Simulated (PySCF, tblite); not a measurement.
# C₂F₆Te₂: NMR shieldings, spin-spin couplings

What do calculations give for the NMR shieldings, spin-spin couplings of C₂F₆Te₂ (`FC(F)(F)[Te][Te]C(F)(F)F`)?

Programs: tblite 0.8.0 and PySCF 2.14.0, with routines of our own; each step states its level. All values are computed. Atoms count from 0.

## Step 1: The starting structure

10 atoms, charge 0, multiplicity 1; geometry from: force field or distance geometry start.

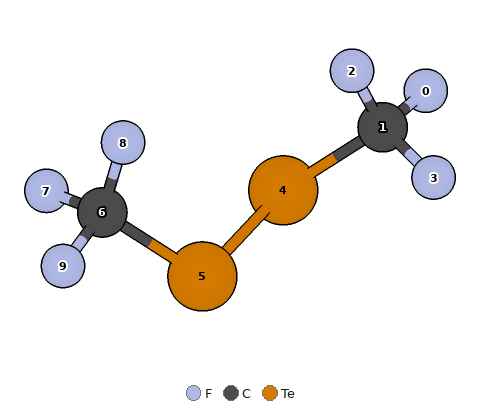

The starting geometry (fluorine light blue, carbon dark grey, tellurium orange).

## Step 2: Geometry optimisation with GFN2-xTB

What the job is given:

```
{"job": {"kind": "relax", "xc": "GFN2-xTB", "basis": "xTB"}, "charge": 0, "multiplicity": 1}
F      3.818400     0.302700    -0.439000
C      2.586700     0.101800     0.156700
F      2.012100     1.289300     0.560200
F      2.737100    -0.669800     1.289700
Te     1.320900    -0.792900    -1.295000
Te    -1.085300    -1.437000    -0.118500
C     -2.563900     0.064100    -0.349500
F     -2.803900     0.344500    -1.676300
F     -2.260300     1.252500     0.256700
F     -3.753000    -0.450400     0.181200
```

Started as:

```
$ OMP_NUM_THREADS=1 python heavy_run.py task.json out
```

This one command runs all jobs of the session in turn.

Output:

```text
step      E/eV     max force
  0   -1057.46933    2.200
  1   -1057.77956    1.161
  2   -1057.88705    0.866
  3   -1057.93172    0.722
  4   -1057.96676    0.249
  5   -1057.97100    0.218
  6   -1057.98813    0.301
  7   -1057.99819    0.386
  8   -1058.01748    0.495
  9   -1058.03868    0.447
 10   -1058.06113    0.330
 11   -1058.07210    0.306
 12   -1058.07856    0.286
 13   -1058.09053    0.414
 14   -1058.11129    0.567
 15   -1058.13597    0.679
 16   -1058.15229    0.400
 17   -1058.16054    0.135
 18   -1058.16194    0.105
 19   -1058.16366    0.080
 20   -1058.16414    0.056
 21   -1058.16437    0.042
 22   -1058.16454    0.043
 23   -1058.16483    0.040
 24   -1058.16510    0.055
 25   -1058.16530    0.053
 26   -1058.16543    0.038
 27   -1058.16559    0.046
 28   -1058.16585    0.082
 29   -1058.16632    0.124
 30   -1058.16721    0.165
 31   -1058.16883    0.190
 32   -1058.17111    0.168
 33   -1058.17330    0.151
 34   -1058.17501    0.122
 35   -1058.17578    0.132
 36   -1058.17686    0.116
 37   -1058.17783    0.092
 38   -1058.17891    0.078
 39   -1058.17980    0.076
 40   -1058.18060    0.087
 41   -1058.18123    0.118
 42   -1058.18189    0.079
 43   -1058.18245    0.072
 44   -1058.18299    0.091
 45   -1058.18384    0.108
 46   -1058.18548    0.168
 47   -1058.18775    0.192
 48   -1058.18994    0.134
 49   -1058.19131    0.094
 50   -1058.19162    0.045
 51   -1058.19199    0.076
 52   -1058.19220    0.056
 53   -1058.19246    0.040
 54   -1058.19259    0.038
 55   -1058.19276    0.039
 56   -1058.19288    0.030
 57   -1058.19297    0.025
 58   -1058.19304    0.028
 59   -1058.19310    0.019
 60   -1058.19315    0.026
 61   -1058.19320    0.028
 62   -1058.19328    0.028
 63   -1058.19344    0.041
 64   -1058.19373    0.058
 65   -1058.19415    0.057
 66   -1058.19463    0.060
 67   -1058.19507    0.064
 68   -1058.19552    0.058
 69   -1058.19521    0.174
 70   -1058.19677    0.105
 71   -1058.19782    0.104
 72   -1058.19200    0.489
 73   -1058.20075    0.095
 74   -1058.20225    0.068
 75   -1058.19507    0.474
 76   -1058.20366    0.047
 77   -1058.20451    0.030
 78   -1058.20188    0.322
 79   -1058.20537    0.026
 80   -1058.20573    0.043
 81   -1058.20603    0.103
 82   -1058.20622    0.062
 83   -1058.20640    0.034
 84   -1058.20667    0.027
 85   -1058.20691    0.039
 86   -1058.20712    0.058
 87   -1058.20747    0.056
 88   -1058.20839    0.065
 89   -1058.20935    0.063
 90   -1058.20998    0.053
 91   -1058.20997    0.117
 92   -1058.20286    0.441
 93   -1058.21059    0.045
 94   -1058.21076    0.042
 95   -1058.21094    0.048
 96   -1058.21150    0.074
 97   -1058.21185    0.047
 98   -1058.21070    0.196
 99   -1058.21227    0.032
100   -1058.21256    0.028
101   -1058.19471    0.579
102   -1058.21274    0.021
103   -1058.21288    0.017
104   -1058.20866    0.305
105   -1058.21313    0.018
106   -1058.21332    0.017
107   -1058.20097    0.474
108   -1058.21345    0.015
109   -1058.21356    0.017
110   -1058.20255    0.452
111   -1058.21370    0.016
112   -1058.21383    0.015
113   -1058.20315    0.444
114   -1058.21398    0.014
115   -1058.21411    0.013
116   -1058.20311    0.444
117   -1058.21426    0.011
118   -1058.21440    0.011
119   -1058.20325    0.442
120   -1058.21454    0.009
```

The steps of the relaxation: (not every step is listed) (the energy doesn't fall at every step)

```
step  energy from step 0 (eV)  largest force (eV/Å)
   0                   0.0000                2.2002
   1                  -0.3102                1.1611
   2                  -0.4177                0.8662
   3                  -0.4624                0.7217
   4                  -0.4974                0.2492
   5                  -0.5017                0.2179
   6                  -0.5188                0.3014
   7                  -0.5289                0.3860
   8                  -0.5482                0.4946
  18                  -0.6926                0.1047
  28                  -0.6965                0.0818
  38                  -0.7096                0.0780
  48                  -0.7206                0.1341
  58                  -0.7237                0.0275
  68                  -0.7262                0.0582
  78                  -0.7326                0.3223
  88                  -0.7391                0.0647
  98                  -0.7414                0.1956
 108                  -0.7441                0.0152
 115                  -0.7448                0.0134
 116                  -0.7338                0.4443
 117                  -0.7449                0.0110
 118                  -0.7451                0.0108
 119                  -0.7339                0.4416
 120                  -0.7452                0.0093
```

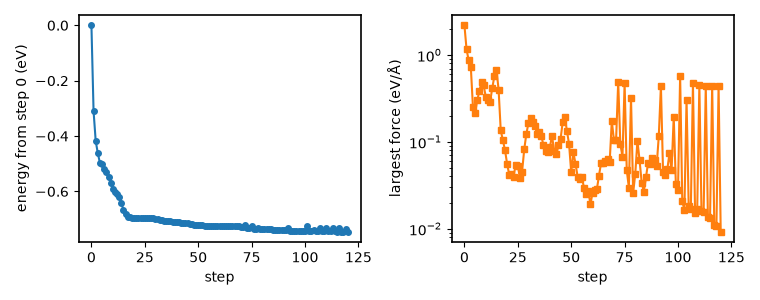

Energy and force, step by step.

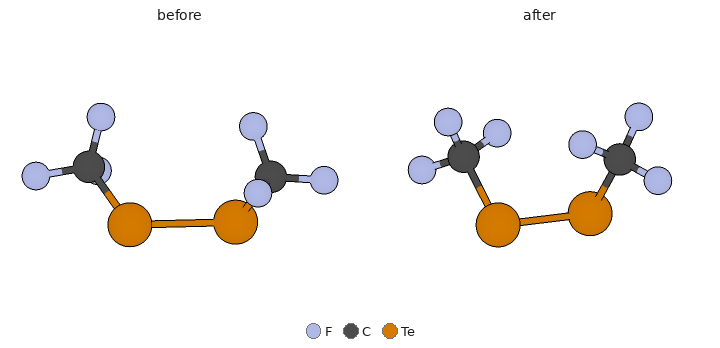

The geometry before (left) and after (right).

Close pairs (by a distance rule), those that changed most:

```
   bond  before (Å)  after (Å)  change (Å)
Te4–Te5       2.755      2.671      -0.084
 Te5–C6       2.120      2.193      +0.074
 C1–Te4       2.124      2.193      +0.069
  C6–F9       1.400      1.335      -0.065
  F0–C1       1.383      1.335      -0.048
  C1–F2       1.380      1.332      -0.047
  C1–F3       1.379      1.339      -0.040
  C6–F7       1.377      1.339      -0.039
```

The end geometry stands in the next job.

## Step 3: Infrared spectrum with GFN2-xTB

What the job is given:

```
{"job": {"kind": "ir", "xc": "GFN2-xTB", "basis": "xTB"}, "charge": 0, "multiplicity": 1}
F      3.308247    -0.268745     0.077114
C      2.098296     0.257725    -0.126995
F      2.270815     1.530405    -0.482034
F      1.453417     0.244666     1.046452
Te     0.992934    -0.835604    -1.673345
Te    -0.799040    -1.821706     0.044373
C     -2.108917    -0.065917    -0.063733
F     -1.626190     0.867618    -0.892768
F     -2.254500     0.495152     1.136341
F     -3.326178    -0.398941    -0.499298
```

Output:

```text
mode    cm-1     km/mol
  1       8.2      0.05
  2      16.7      0.08
  3      22.7      0.44
  4      76.4      0.11
  5      89.3      2.29
  6     209.9      0.07
  7     212.8      0.65
  8     222.0      0.57
  9     234.2      6.54
 10     248.6      7.21
 11     269.2     21.74
 12     273.8     18.32
 13     457.9      8.81
 14     461.1      7.12
 15     463.4      9.60
 16     463.7      1.45
 17     635.0     30.62
 18     638.5     21.80
 19    1035.1    205.89
 20    1050.3    200.51
 21    1052.1    373.50
 22    1067.0     34.38
 23    1069.3    318.80
 24    1073.4    398.70
```

Which atoms move in the most intense modes:

```
cm⁻¹  km/mol                               atoms
 635    30.6  C1 14 %, F3 13 %, C6 13 %, F0 13 %
 638    21.8  C6 13 %, F7 13 %, F9 13 %, F8 13 %
1035   205.9           C1 35 %, C6 29 %, F3 13 %
1050   200.5           C1 37 %, C6 31 %, F3 14 %
1052   373.5           C6 38 %, C1 31 %, F0 15 %
1067    34.4  C6 38 %, C1 31 %, F9 14 %, F0 14 %
1069   318.8           C6 47 %, C1 23 %, F8 16 %
1073   398.7           C1 47 %, F2 22 %, C6 20 %
```

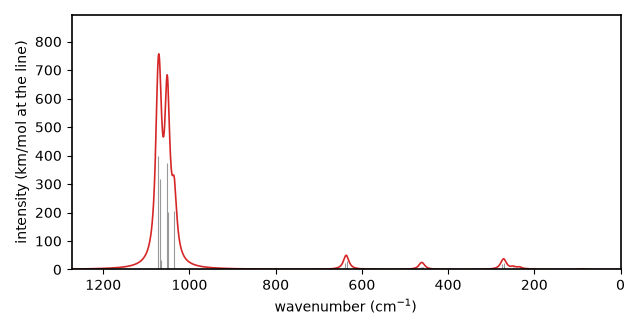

The infrared spectrum from these modes, unscaled. Lines are broadened to a width of 14 cm⁻¹ (Lorentzian).

## Step 4: Geometry optimisation at PBE0-D3(BJ)/def2-SVP

What the job is given:

```
{"job": {"xc": "PBE0", "basis": "def2-SVP", "d3": "d3bj", "grid": 1, "maxiter": 30, "shake": 0.01, "kind": "geom"}, "charge": 0, "multiplicity": 1}
F      3.328660    -0.294300     0.081290
C      2.092620     0.253200    -0.129150
F      2.250620     1.528090    -0.490690
F      1.486650     0.246920     1.042930
Te     0.990120    -0.842280    -1.683900
Te    -0.802950    -1.816890     0.041990
C     -2.099340    -0.067920    -0.063490
F     -1.610730     0.873070    -0.897820
F     -2.256330     0.500560     1.155690
F     -3.328870    -0.401380    -0.489270
```

Output:

```text
step   0  E = -1210.17506682  max force = 0.026153
step   1  E = -1210.17937216  max force = 0.009737
step   2  E = -1210.17982998  max force = 0.004010
step   3  E = -1210.17997741  max force = 0.001713
step   4  E = -1210.18007053  max force = 0.006022
step   5  E = -1210.18021753  max force = 0.004226
step   6  E = -1210.18035503  max force = 0.000552
step   7  E = -1210.18068698  max force = 0.002968
step   8  E = -1210.18009085  max force = 0.008604
step   9  E = -1210.18093645  max force = 0.004888
step  10  E = -1210.18105819  max force = 0.002906
step  11  E = -1210.18116569  max force = 0.001040
step  12  E = -1210.18124180  max force = 0.001602
step  13  E = -1210.18140044  max force = 0.000816
step  14  E = -1210.18097325  max force = 0.002916
step  15  E = -1210.18129686  max force = 0.001203
step  16  E = -1210.18143568  max force = 0.000550
step  17  E = -1210.18142857  max force = 0.001444
step  18  E = -1210.18145511  max force = 0.001672
step  19  E = -1210.18150270  max force = 0.000715
step  20  E = -1210.18155839  max force = 0.001005
step  21  E = -1210.18164885  max force = 0.002943
step  22  E = -1210.18179806  max force = 0.003715
step  23  E = -1210.18192823  max force = 0.001670
step  24  E = -1210.18212412  max force = 0.002097
step  25  E = -1210.18217896  max force = 0.008019
step  26  E = -1210.18241438  max force = 0.004888
step  27  E = -1210.18257398  max force = 0.000812
step  28  E = -1210.18268129  max force = 0.000917
step  29  E = -1210.18288355  max force = 0.001176
step  30  E = -1210.18293951  max force = 0.000868
optimisation not converged
```

Run time: 9.5 min. Hardware: 1 thread of Arm Neoverse V2, shared host; peak memory 0.73 GiB.

The steps of the relaxation: (the energy doesn't fall at every step)

```
step  energy from step 0 (eV)  largest force component (eV/Å)
   0                   0.0000                          1.3448
   1                  -0.1172                          0.5007
   2                  -0.1296                          0.2062
   3                  -0.1336                          0.0881
   4                  -0.1362                          0.3097
   5                  -0.1402                          0.2173
   6                  -0.1439                          0.0284
   7                  -0.1529                          0.1526
   8                  -0.1367                          0.4424
   9                  -0.1597                          0.2514
  10                  -0.1630                          0.1494
  11                  -0.1660                          0.0535
  12                  -0.1680                          0.0824
  13                  -0.1723                          0.0420
  14                  -0.1607                          0.1499
  15                  -0.1695                          0.0619
  16                  -0.1733                          0.0283
  17                  -0.1731                          0.0743
  18                  -0.1738                          0.0860
  19                  -0.1751                          0.0368
  20                  -0.1766                          0.0517
  21                  -0.1791                          0.1513
  22                  -0.1832                          0.1910
  23                  -0.1867                          0.0859
  24                  -0.1920                          0.1078
  25                  -0.1935                          0.4124
  26                  -0.1999                          0.2514
  27                  -0.2043                          0.0418
  28                  -0.2072                          0.0472
  29                  -0.2127                          0.0605
  30                  -0.2142                          0.0446
```

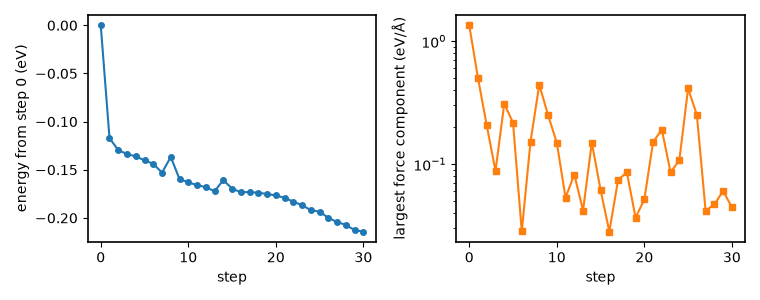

Energy and force, step by step.

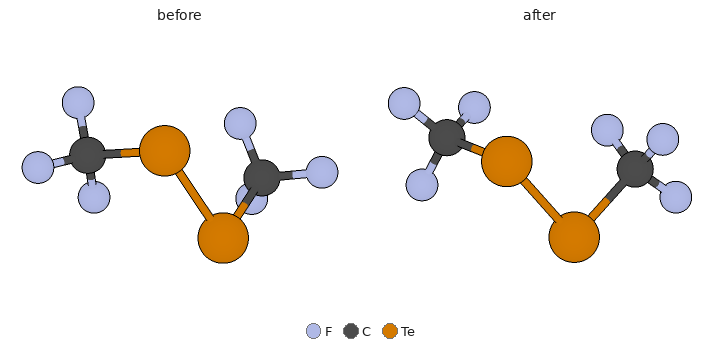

The geometry before (left) and after (right).

Close pairs (by a distance rule), those that changed most:

```
   bond  before (Å)  after (Å)  change (Å)
  F0–C1       1.368      1.325      -0.043
  C6–F8       1.354      1.323      -0.031
  C6–F7       1.349      1.324      -0.025
 Te5–C6       2.180      2.203      +0.023
  C6–F9       1.343      1.333      -0.010
Te4–Te5       2.673      2.680      +0.008
 C1–Te4       2.198      2.203      +0.005
  C1–F3       1.319      1.323      +0.004
```

The next job starts from the end point, and lists it.

The optimisation stopped before it met its thresholds, so this geometry is not quite a stationary point, and what follows inherits that.

```
                         at the end point                value
rotational constants (GHz, main isotopes)  0.822, 0.363, 0.336
                        dipole moment (D)                 1.60
```

[end of part 1 of 2]
